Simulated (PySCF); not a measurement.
## Single-point calculation of SrO

System: SrO, SMILES [O][Sr].
Method: HF/STO-3G, RHF (PySCF 2.14.0).

The geometry comes from this level: GFN2-xTB.

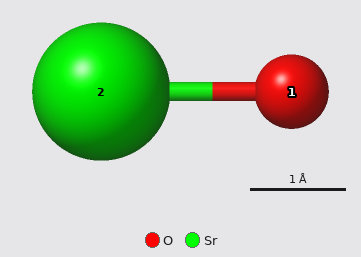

The input geometry (ball-and-stick view, seen on its broad side; atoms are numbered from 1 in the order of the input). Sticks mark near contacts. Bond lengths as drawn: O–Sr 2.00 Å.

**Input (input.py)**
```python
from pyscf import gto, scf

molecule = gto.M(
    atom='input.xyz',
    max_memory=1860,
    spin=0,
    basis='sto-3g',
    charge=0,
    verbose=4,
)

mf = scf.RHF(molecule)
mf.conv_tol = 1e-10
mf.kernel()
if not mf.converged:
    mf = mf.newton().run(mf.mo_coeff, mf.mo_occ)

e_final = mf.e_tot
print('Final energy', e_final)
```

**File input.xyz**
```
2

O      0.000000     0.000000     0.000000
Sr     0.000000     0.000000     2.003170
```

Machine: 1 thread of Arm Neoverse V1, 24 GiB of memory available, shared host.

Run as:
```bash
OMP_NUM_THREADS=1 python input.py
```

**The program's output**
```
PySCF version 2.14.0

[INPUT] num. atoms = 2
[INPUT] num. electrons = 46
[INPUT] charge = 0
[INPUT] spin (= nelec alpha-beta = 2S) = 0
[INPUT] symmetry False subgroup None
[INPUT] Mole.unit = angstrom
[INPUT] Symbol           X                Y                Z      unit          X                Y                Z       unit  Magmom
[INPUT]  1 O      0.000000000000   0.000000000000   0.000000000000 AA    0.000000000000   0.000000000000   0.000000000000 Bohr   0.0
[INPUT]  2 Sr     0.000000000000   0.000000000000   2.003170000000 AA    0.000000000000   0.000000000000   3.785442680945 Bohr   0.0

nuclear repulsion = 80.3076484370673
number of shells = 13
number of NR pGTOs = 81
number of NR cGTOs = 27
basis = sto-3g
ecp = {}

******** <class 'pyscf.scf.hf.RHF'> ********
method = RHF
initial guess = minao
damping factor = 0
level_shift factor = 0
DIIS = <class 'pyscf.scf.diis.CDIIS'>
diis_start_cycle = 1
diis_space = 8
diis_damp = 0
SCF conv_tol = 1e-10
SCF conv_tol_grad = None
SCF max_cycles = 50
direct_scf = True
direct_scf_tol = 1e-13
Set gradient conv threshold to 1e-05
Initial guess from minao.
init E= -3167.49983405968
  HOMO = -0.498241450100071  LUMO = -0.1645178403723  gap/eV = 9.08108
cycle= 1 E= -3172.21505245831  delta_E= -4.72  |g|= 0.568  |ddm|=    3
  HOMO = 0.301983429700725  LUMO = 0.445689378955888  gap/eV = 3.91044
cycle= 2 E= -3167.55505821884  delta_E= 4.66  |g|= 3.17  |ddm|=  6.5
  HOMO = 0.158047071878848  LUMO = 0.25838823456991  gap/eV = 2.73042
cycle= 3 E= -3172.28447427369  delta_E= -4.73  |g|= 1.14  |ddm|=  4.1
  HOMO = 0.0576968792160136  LUMO = 0.336234909694672  gap/eV = 7.57941
cycle= 4 E= -3172.41210665029  delta_E= -0.128  |g|= 0.913  |ddm|= 0.73
  HOMO = -0.0540204881449793  LUMO = 0.344800195679131  gap/eV = 10.85246
cycle= 5 E= -3172.6936598215  delta_E= -0.282  |g|= 0.213  |ddm|= 1.57
  HOMO = -0.0343996589953093  LUMO = 0.248217988444955  gap/eV = 7.69042
cycle= 6 E= -3172.72996087677  delta_E= -0.0363  |g|= 0.105  |ddm|= 0.539
  HOMO = -0.0678170423137904  LUMO = 0.266701016220009  gap/eV = 9.10270
cycle= 7 E= -3172.74600954385  delta_E= -0.016  |g|= 0.0163  |ddm|= 0.63
  HOMO = -0.0576890066536535  LUMO = 0.25616245588678  gap/eV = 8.54033
cycle= 8 E= -3172.74649523256  delta_E= -0.000486  |g|= 0.00382  |ddm|= 0.108
  HOMO = -0.0586335861311752  LUMO = 0.257596345117948  gap/eV = 8.60505
cycle= 9 E= -3172.74652362799  delta_E= -2.84e-05  |g|= 0.000637  |ddm|= 0.031
  HOMO = -0.0586638752264969  LUMO = 0.257308265370611  gap/eV = 8.59804
cycle= 10 E= -3172.74652400335  delta_E= -3.75e-07  |g|= 4.67e-05  |ddm|= 0.00325
  HOMO = -0.0585846721827398  LUMO = 0.257198668325288  gap/eV = 8.59290
cycle= 11 E= -3172.74652400475  delta_E= -1.4e-09  |g|= 1.2e-05  |ddm|= 0.000242
  HOMO = -0.0585866773046921  LUMO = 0.257208264914694  gap/eV = 8.59322
cycle= 12 E= -3172.74652400501  delta_E= -2.56e-10  |g|= 1.11e-06  |ddm|= 9.31e-05
  HOMO = -0.0585865017114763  LUMO = 0.257207892155328  gap/eV = 8.59320
cycle= 13 E= -3172.746524005  delta_E= 6.37e-12  |g|= 4.14e-08  |ddm|= 8.14e-06
  HOMO = -0.0585865500416614  LUMO = 0.257207991435043  gap/eV = 8.59321
```

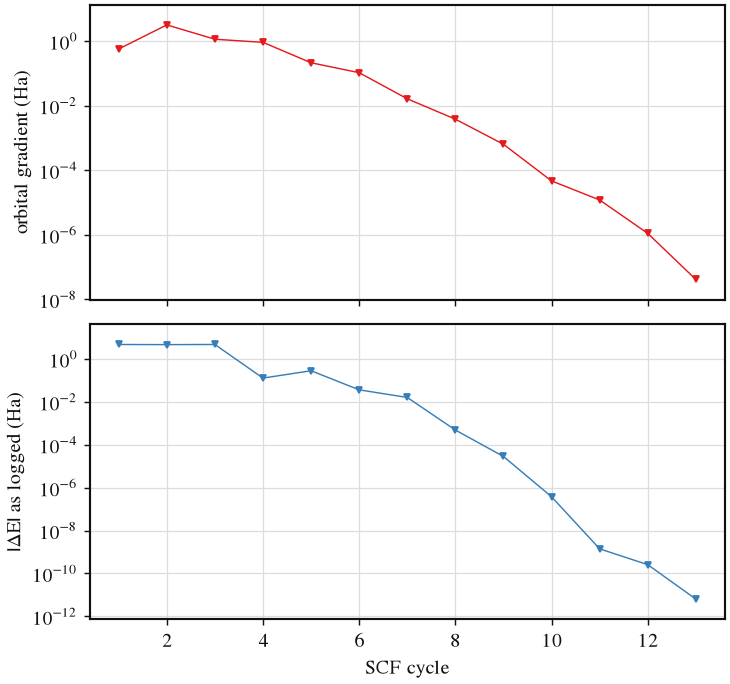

Convergence of the self-consistent field: orbital gradient and size of the energy change against the SCF cycle. The residual comes down, with one marked jump up, by a factor of about 6, at step 2.

```
Extra cycle  E= -3172.74652400501  delta_E= -5.46e-12  |g|= 2.47e-08  |ddm|= 2.03e-07
converged SCF energy = -3172.74652400501
Final energy -3172.7465240050064
```

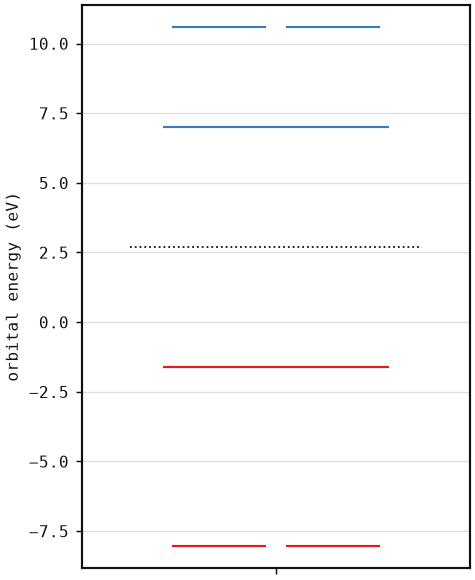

Orbital energies near the frontier; the dotted line parts filled from empty levels, and levels within 0.02 eV of each other stand side by side. Highest filled −1.59 eV, lowest empty 7.00 eV, 8.59 eV apart.

**Key numbers**

| quantity | value |
| --- | --- |
| outcome | converged |
| total energy | −3172.746524 hartree |
| basis functions | 27 |
| HOMO | −1.59 eV |
| LUMO | 7.00 eV |
| dipole moment | 2.21 D |
| wall time | 0.66 s |
| peak memory | 0.12 GiB |

Further notes kept with the run: no relativistic term for heavy atoms.
